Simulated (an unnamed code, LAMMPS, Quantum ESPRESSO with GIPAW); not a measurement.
# Melt-quench, DFT and GIPAW on a model thiosilicate glass, part 3 of 3

LAMMPS, the unnamed code and Quantum ESPRESSO with GIPAW; PBE.

So far. Step 1 (Making the glass): After the quench: O replaced by S; the volume is scaled by 1.9. Step 3 (Field gradients): The largest coupling is 27.3 MHz, on S15 (bridging Si-S-Si).

## (5) Shieldings

Level of this step: DFT, PBE, plane-wave PAW (pslibrary 1.0.0 recipes), scalar-relativistic, GIPAW shieldings (Quantum ESPRESSO with GIPAW).

Linear response to a magnetic field of long wavelength gives the induced current, and from it the shielding tensor of every atom at once.

nmr.in reads:

```
&inputgipaw
  job = 'nmr'
  prefix = 'x'
  tmp_dir = './tmp/'
  restart_mode = 'from_scratch'
  verbosity = 'low'
  q_gipaw = 0.01
  spline_ps = .true.
  conv_threshold = 1.0d-12
  use_nmr_macroscopic_shape = .false.
  pawproj(1) = .true.
  pawproj(2) = .true.
  pawproj(3) = .true.
/
```

Started as:

```console
mpirun -np 4 gipaw.x -in nmr.in > nmr.out
```

The program printed:

```text
[banner, memory and clock lines left out]
[a note of our patched build left out]

     Parallelizing q-star over 1 images

     IMPORTANT: XC functional enforced from input :
     Exchange-correlation= PBE
                           (   1   4   3   4   0   0   0)
     Any further DFT definition will be discarded
     Please, verify this is what you really want

[...]
alpha_pv=     90.2251 eV

     spline_ps is .false., expect some extrapolation errors

     q-space interpolation up to    60.00 Rydberg

     GIPAW job: nmr
     NMR macroscopic correction: no
[...]
Computing the magnetic susceptibility     isolve=0    ethr=  0.1000E-11
     Starting from scratch
     k-point #    1 of     4      pool #  1
[...]
End of magnetic susceptibility calculation

     f-sum rule (1st term):
          -147.2350          0.0044          0.0073
             0.0080       -147.1376          0.0100
             0.0082          0.0080       -147.1471

     f-sum rule (2nd term):
            -1.9778         -0.0032          0.0067
            -0.0037         -1.9771         -0.0070
             0.0066         -0.0078         -2.0061

     f-sum rule (should be  -149.1469):
          -149.2127          0.0012          0.0140
             0.0043       -149.1148          0.0030
             0.0148          0.0002       -149.1532

[... susceptibilities left out ...]
     Contributions to the NMR chemical shifts: -------------------------------

     Macroscopic shape contribution in ppm:                    0.00
             0.0000          0.0000          0.0000
             0.0000          0.0000          0.0000
             0.0000          0.0000          0.0000

     Core contribution in ppm:

     Atom  1  Si  pos: (  0.413419  0.479529  0.125599)  core sigma:         837.79
     Atom  2  Si  pos: (  0.136582  0.709146  0.377864)  core sigma:         837.79
     Atom  3  Si  pos: (  0.971702  0.324819  0.609629)  core sigma:         837.79
     Atom  4  Si  pos: (  0.411132  0.928327  0.582708)  core sigma:         837.79
     Atom  5  Si  pos: (  0.269697  0.209427  0.839787)  core sigma:         837.79
     Atom  6  Si  pos: (  0.930664  0.869614  0.140533)  core sigma:         837.79
     Atom  7  Si  pos: (  0.712993  0.182695  0.257215)  core sigma:         837.79
     Atom  8  Si  pos: (  0.855261  0.535595  0.944255)  core sigma:         837.79
     Atom  9  Li  pos: (  0.736373  0.846964  0.554757)  core sigma:           0.00
     Atom 10  Li  pos: (  0.525681  0.892838  0.926828)  core sigma:           0.00
     Atom 11  S   pos: (  0.174041  0.483697  0.482533)  core sigma:         979.79
     Atom 12  S   pos: (  0.178251  0.056040  0.108178)  core sigma:         979.79
     Atom 13  S   pos: ( -0.101209  0.764195  0.306106)  core sigma:         979.79
     Atom 14  S   pos: (  0.065000  0.177345  0.704596)  core sigma:         979.79
     Atom 15  S   pos: (  0.766845  0.013072  0.060363)  core sigma:         979.79
[...]
Atom 27  S   pos: (  1.010101  0.730171  0.898006)  core sigma:         979.79

     Bare contribution in ppm:

     Atom  1  Si  pos: (  0.413419  0.479529  0.125599)  bare sigma:         -27.98
[...]
Atom  2  Si  pos: (  0.136582  0.709146  0.377864)  bare sigma:         -28.46
[...]
Atom  3  Si  pos: (  0.971702  0.324819  0.609629)  bare sigma:         -27.19
[...]
Atom  4  Si  pos: (  0.411132  0.928327  0.582708)  bare sigma:         -28.50
[...]
Atom  5  Si  pos: (  0.269697  0.209427  0.839787)  bare sigma:         -27.82
[...]
Atom  6  Si  pos: (  0.930664  0.869614  0.140533)  bare sigma:         -29.39
[...]
Atom  7  Si  pos: (  0.712993  0.182695  0.257215)  bare sigma:         -25.63
[...]
Atom  3  Si  pos: (  0.971702  0.324819  0.609629)  Total sigma:         326.64
[...]
Si      3    anisotropy:     72.79    eta:    0.4629
[...]
Atom  4  Si  pos: (  0.411132  0.928327  0.582708)  Total sigma:         318.99
[...]
Si      4    anisotropy:    136.70    eta:    0.1936
[...]
Atom  5  Si  pos: (  0.269697  0.209427  0.839787)  Total sigma:         316.62
[...]
Si      5    anisotropy:     51.92    eta:    0.9340
[...]
Atom  6  Si  pos: (  0.930664  0.869614  0.140533)  Total sigma:         303.28
[...]
Si      6    anisotropy:     52.40    eta:    0.7021
[...]
Atom  7  Si  pos: (  0.712993  0.182695  0.257215)  Total sigma:         396.30
[...]
Si      7    anisotropy:   -185.36    eta:    0.3691
[...]
Atom  8  Si  pos: (  0.855261  0.535595  0.944255)  Total sigma:         315.98
[...]
Si      8    anisotropy:     66.84    eta:    0.8702
[...]
Atom  9  Li  pos: (  0.736373  0.846964  0.554757)  Total sigma:          80.81
[...]
Li      9    anisotropy:     10.10    eta:    0.4339
[...]
Atom 10  Li  pos: (  0.525681  0.892838  0.926828)  Total sigma:          81.32
[...]
Li     10    anisotropy:      4.75    eta:    0.3171
[...]
Atom 11  S   pos: (  0.174041  0.483697  0.482533)  Total sigma:         445.88
[...]
S      11    anisotropy:   -181.61    eta:    0.8143
[...]
Atom 12  S   pos: (  0.178251  0.056040  0.108178)  Total sigma:         394.68
[...]
S      12    anisotropy:   -119.16    eta:    0.4930
[...]
Atom 13  S   pos: ( -0.101209  0.764195  0.306106)  Total sigma:         439.68
[...]
S      13    anisotropy:   -143.17    eta:    0.4836
[...]
Atom 14  S   pos: (  0.065000  0.177345  0.704596)  Total sigma:         462.53
[...]
S      14    anisotropy:    -30.85    eta:    0.4237
[...]
Atom 15  S   pos: (  0.766845  0.013072  0.060363)  Total sigma:         265.33
[...]
S      15    anisotropy:   -406.90    eta:    0.2973
[...]
Atom 16  S   pos: (  0.300179  0.699661  0.191698)  Total sigma:         332.26
[...]
S      16    anisotropy:    209.67    eta:    0.9084
[...]
Atom 17  S   pos: (  0.511212  0.739484  0.691083)  Total sigma:         457.68
[...]
S      17    anisotropy:     68.05    eta:    0.0462
[...]
Atom 18  S   pos: (  0.842774  0.151955  0.475867)  Total sigma:         290.28
[...]
S      18    anisotropy:   -329.82    eta:    0.5131
[...]
Atom 19  S   pos: (  0.583050 -0.041439  0.346973)  Total sigma:         159.87
[...]
S      19    anisotropy:    303.36    eta:    0.1226
[...]
Atom 20  S   pos: (  0.469892  0.275218  0.256054)  Total sigma:         394.58
[...]
S      20    anisotropy:   -104.45    eta:    0.4452
[...]
Atom 21  S   pos: (  0.304359  0.452973  0.877848)  Total sigma:         372.57
[...]
S      21    anisotropy:   -136.33    eta:    0.7957
[...]
Atom 22  S   pos: (  0.167844  0.913334  0.515190)  Total sigma:         377.67
[...]
S      22    anisotropy:    130.29    eta:    0.5227
[...]
Atom 23  S   pos: (  0.655314  0.650049  1.036947)  Total sigma:         465.11
[...]
S      23    anisotropy:    169.55    eta:    0.6956
[...]
Atom 24  S   pos: (  0.786731  0.454826  0.715390)  Total sigma:         418.34
[...]
S      24    anisotropy:    -93.54    eta:    0.4216
[...]
Atom 25  S   pos: (  0.894161  0.355026  0.170551)  Total sigma:         294.35
[...]
S      25    anisotropy:   -314.20    eta:    0.4856
[...]
Atom 26  S   pos: (  0.477457  0.137595  0.717590)  Total sigma:         409.36
[...]
S      26    anisotropy:    120.68    eta:    0.7089
[...]
Atom 27  S   pos: (  1.010101  0.730171  0.898006)  Total sigma:         375.09
[...]
S      27    anisotropy:    -82.50    eta:    0.7210
[...]
```

This build of gipaw.x prints that it isn't audited and that its numbers are no references by themselves.

The f-sum rule, a check on cutoff and mesh, is missed by at most 0.066 electrons on its diagonal, or 0.002 an atom.

## (6) NMR parameters atom by atom

To read the numbers as a spectroscopist would, each atom is sorted by its first and second neighbours.

To turn shieldings into shifts, lines fitted to measured solids are used. 7Li: δ = (88.02 − σ), zero at aqueous Li+, fitted to 7 measured sites in Li2CO3, Li2O, Li2S, Li2Si2O5, Li3PO4, LiF and SrLi2SiO4, with a scatter of 0.56 ppm (standard error over the points kept). Those crystals were relaxed in atoms and cell by the unnamed code on the PAW set used for this model (soft_1). The σ that goes into the line is σ_iso plus the shape term of a spherical sample, 8.1 ppm here. Of the shifts, all of 7Li (fitted from -0.65 to 2.8 ppm) lie beyond the fitted range, where the error can exceed the scatter.

The shieldings hold no macroscopic shape term. Neighbours count within bond cut-offs, each next neighbour once, also across a shared edge; Qn counts bridges to any network cation, and angles are those at anions between two network cations; modifiers count anions within a fixed reach (Li 2.6, Na and Ca 3.0, Sr 3.2, Ba 3.4, K 3.45 Å to O), and bonds to H stay out of an anion's mean; (×n) marks like atoms. Qn is a tetrahedron with n bridging anions; a number in brackets is a coordination number. C_Q is for 7Li and 33S.

```csv
atom,surroundings,further,mean bond (Å),bridge angle (°),σ_iso (ppm),span (ppm),δ_iso (ppm),C_Q (MHz),η_Q
Si1,Q4,next 4 Si,2.152,118,316.0,163.3,-,-,-
Si2,Q4,next 4 Si,2.144,112,311.4,94.6,-,-,-
Si3,Q4,next 4 Si,2.142,119,326.6,84.0,-,-,-
Si4,Q3,next 3 Si,2.145,117,319.0,145.5,-,-,-
Si5,Q4,next 4 Si,2.145,115,316.6,68.1,-,-,-
Si6,Q4,next 4 Si,2.163,107,303.3,64.7,-,-,-
Si7,Si[5],next 5 Si,2.261,120,396.3,208.2,-,-,-
Si8,Q4,next 4 Si,2.140,111,316.0,86.2,-,-,-
Li9,Li[4],-,2.501,-,80.81,11.6,-0.91,0.152,0.55
Li10,Li[5],-,2.597,-,81.32,5.2,-1.42,-0.119,0.98
S11,bridging Si-S-Si,-,2.140,117,445.9,230.9,-,23.8,0.81
S12,bridging Si-S-Si,-,2.171,109,394.7,138.7,-,24.7,0.86
S13,bridging Si-S-Si,near 1 Li,2.183,103,439.7,166.2,-,25.9,0.66
S14,bridging Si-S-Si,-,2.126,121,462.5,35.2,-,23.3,0.96
S15,bridging Si-S-Si,near 1 Li,2.209,110,265.3,447.2,-,27.3,0.64
S16,bridging Si-S-Si,near 1 Li,2.158,121,332.3,273.2,-,23.9,0.89
S17,non-bridging Si-S,near 2 Li,2.051,-,457.7,69.1,-,-17.17,0.19
S18,bridging Si-S-Si,near 1 Li,2.182,129,290.3,386.2,-,23.7,0.95
S19,bridging Si-S-Si,near 1 Li,2.249,127,159.9,315.8,-,-19.22,0.91
S20,bridging Si-S-Si,-,2.179,120,394.6,120.0,-,-23.7,0.91
S21,bridging Si-S-Si,-,2.139,114,372.6,172.5,-,23.8,0.83
S22,bridging Si-S-Si,-,2.144,109,377.7,153.0,-,22.0,0.87
S23,bridging Si-S-Si,near 1 Li,2.131,115,465.1,208.9,-,22.9,0.68
S24,bridging Si-S-Si,-,2.148,110,418.3,106.7,-,23.6,0.73
S25,bridging Si-S-Si,-,2.187,115,294.3,365.1,-,25.5,0.75
S26,bridging Si-S-Si,near 1 Li,2.184,116,409.4,149.2,-,-20.7,1.00
S27,bridging Si-S-Si,-,2.160,106,375.1,102.3,-,24.0,0.82
```

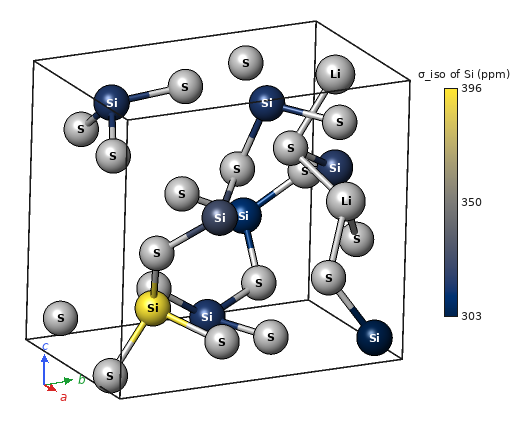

The Si atoms coloured by σ_iso. Bonds to atoms that aren't drawn are left out. Some periodic images of atoms are drawn too.

Gathered by surroundings (P_Q = |C_Q| (1 + η²/3)^½):

```csv
nucleus,surroundings,atoms,scale,mean (ppm),range (ppm),mean P_Q (MHz)
29Si,Q4,6,σ_iso,315.0,303.3 to 326.6,-
29Si,Q3,1,σ_iso,319.0,-,-
29Si,Si[5],1,σ_iso,396.3,-,-
7Li,Li[4],1,δ_iso,-0.91,-,0.160
7Li,Li[5],1,δ_iso,-1.42,-,0.136
33S,bridging Si-S-Si,16,σ_iso,368.6,159.9 to 465.1,26.18
33S,non-bridging Si-S,1,σ_iso,457.7,-,17.28
```

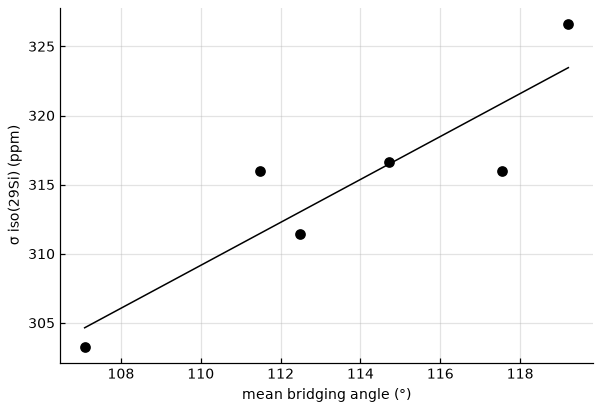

σ_iso of the Q4 sites against their mean bridging angle, with a straight-line fit.

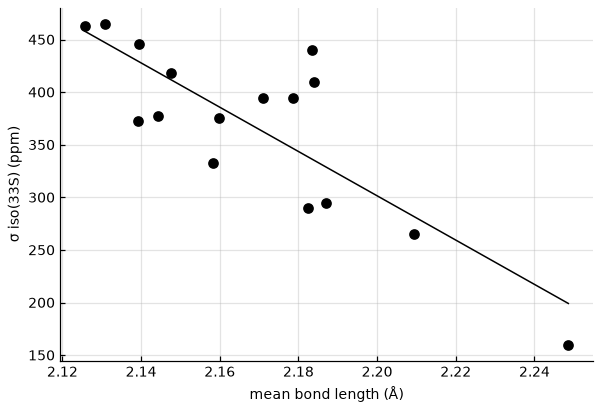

σ_iso of the bridging Si-S-Si sites against their mean bond length, with a straight-line fit.

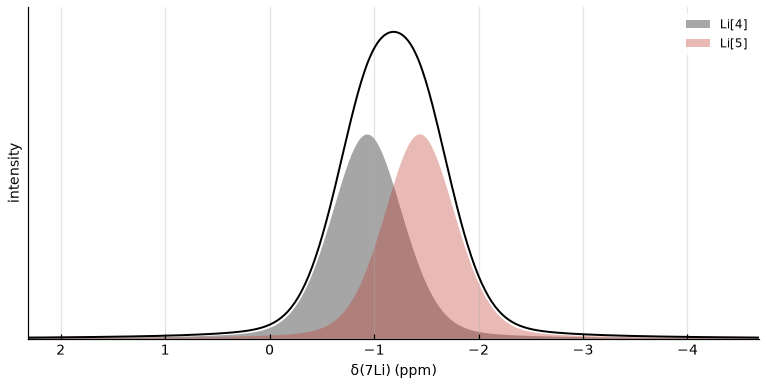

Simulated spectrum: 7Li fast MAS, 9.4 T (155.6 MHz), central transition to second order, lines broadened by 0.8 ppm; rigid lattice, with dipolar and J couplings and satellite transitions left out. Well-separated maxima, weaker and overlapping ones left out (ppm: height): -1.19: 1.00.

## (7) What came out

| Quantity | Value |
| --- | --- |
| non-bridging anions per network cation | 0.12 |
| 29Si in Q4 | 6 atoms, mean σ_iso 315.0 ppm |
| 29Si in Q3 | 1 atom, mean σ_iso 319.0 ppm |
| 29Si, Si with 5 neighbours | 1 atom, mean σ_iso 396.3 ppm |
| 7Li, Li with 4 neighbours | 1 atom, mean δ_iso -0.91 ppm, mean P_Q 0.16 MHz |
| 7Li, Li with 5 neighbours | 1 atom, mean δ_iso -1.42 ppm, mean P_Q 0.14 MHz |
| 33S, bridging Si-S-Si | 16 atoms, mean σ_iso 368.6 ppm, mean P_Q 26.18 MHz |
| 33S, non-bridging Si-S | 1 atom, mean σ_iso 457.7 ppm, mean P_Q 17.28 MHz |

In words: The 27 atoms fall into 7 classes of surroundings; 29Si covers σ_iso 303.3 to 396.3 ppm over Q4, Q3 and Si[5]. The mean 29Si shift (read from the shieldings) doesn't fall clearly at every step from Q3 to Q4 here (+4.0 ppm per bridge), as the usual order would have it; the classes hold few atoms. Over the 6 sites of class Q4, σ_iso rises with the mean bridging angle, by 1.6 ppm for each degree (correlation +0.89; few points, so a rough guide). Over the 16 sites of class bridging Si-S-Si, σ_iso falls with the mean bond length, by 21 ppm for each 0.01 Å (correlation -0.82). The cell shrank by 13.8 % in volume. Not shown: 1 further run without a result: gipaw.x (a loose SCF threshold) reached its time limit. The shares of structural units belong to this one small cell, cooled at 20 K/ps, and are not those of a real glass; strain and the lack of motion tend to raise C_Q of tetrahedral and modifier sites. The network was inherited from an oxide model and only relaxed after the swap, so homopolar bonds and edge-sharing tetrahedra are likely too rare. The k mesh (2×2×2, shifted) is coarse and was not converged for this cell.

[Banner, clock, file and message-heading lines were taken out of the pw.x and gipaw.x logs.]

[Logs are printed without paths, hosts, clocks, repeated set-up lines and the standing remarks that a program may print on its own settings, such as how far it seeks lower states.]

[Hosts, paths, dates, database ids (printed as entryN), source tags and the programs' standing remarks are cut or masked in the printed files.]

[Where a shifted k mesh is named, it is that of the shielding runs; field gradients and relaxations by the unnamed code can have run on the unshifted mesh.]

[This study's Quantum ESPRESSO runs used a patched development version (8.0dev).]
